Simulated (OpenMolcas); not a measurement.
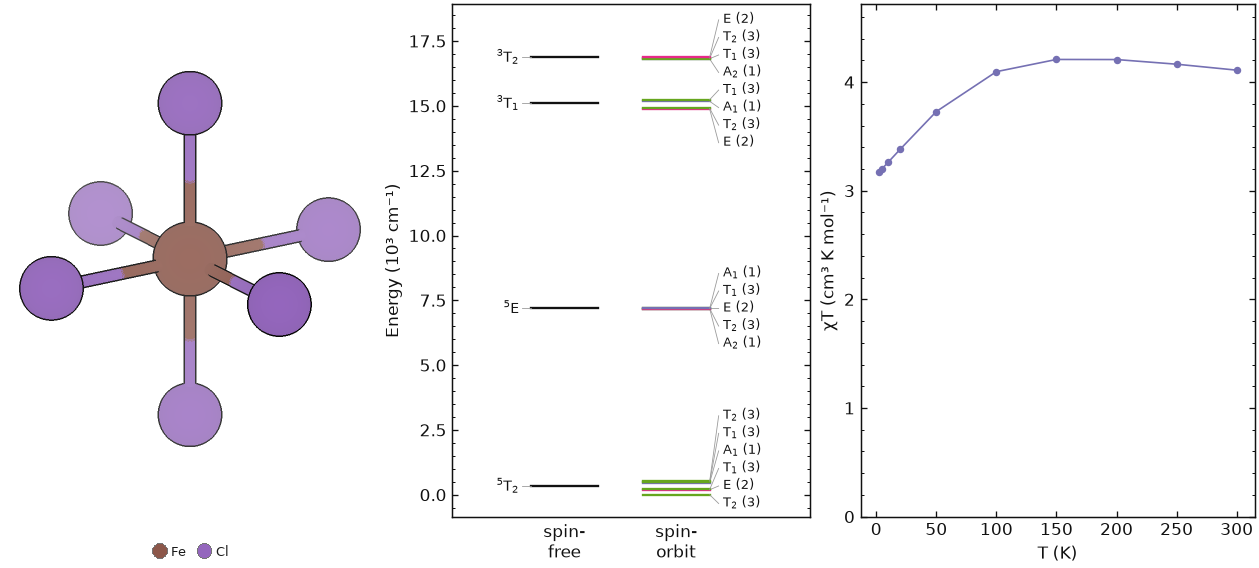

Fe²⁺ (3d⁶) as a dopant in NaCl, a cluster with its 6 nearest Cl⁻ at 2.464 Å (octahedron) embedded in model potentials and point charges; the geometry was set, not optimised, and its levels and susceptibility. Labels give the representation in O, Td, D4 or D3 as the site allows (double group for half-integer spin) where it could be assigned and, in brackets, the degeneracy; spin-free states, where drawn, share the zero of the spin-orbit levels. Level of the calculation: state-averaged SS-CASPT2, IPEA shift 0.25, imaginary shift 0.1 hartree, closed shells 3s 3p correlated, active space 6 electrons in the shell 3d, basis ANO-RCC-VDZP on all atoms, DKH2 scalar Hamiltonian, spin-orbit coupling by RASSI with atomic mean-field integrals (OpenMolcas). Powder susceptibility by Van Vleck's formula.

> Give the ground level, the first gap and the ligand-field bands.

The ground level is T₂, 3-fold degenerate, 100 % from states of spin multiplicity 5. The next level lies at 192 cm⁻¹ (E). The lowest spin-free state is ⁵T₂, from the free-ion D term; of the same spin there follows at 6,850 cm⁻¹ (⁵E) above it. χT is 3.17 cm³ K mol⁻¹ at 2 K and 4.11 at 300 K, an effective moment of 5.73 μB.

Note: small active space favours high spin, ground spin may be wrong; single d shell for a late 3d ion, CASPT2 field may be too large; the geometry is set by hand, with no relaxation and no charge compensation.

Cost: the OpenMolcas run behind this (19 atoms in its input) took 6.1 min on one thread of Arm Neoverse V2. The command was `OMP_NUM_THREADS=1 MOLCAS_MEM=2457 MOLCAS_PROJECT=a pymolcas a.inp > a.log`. The host was shared with other jobs, which can slow a run.
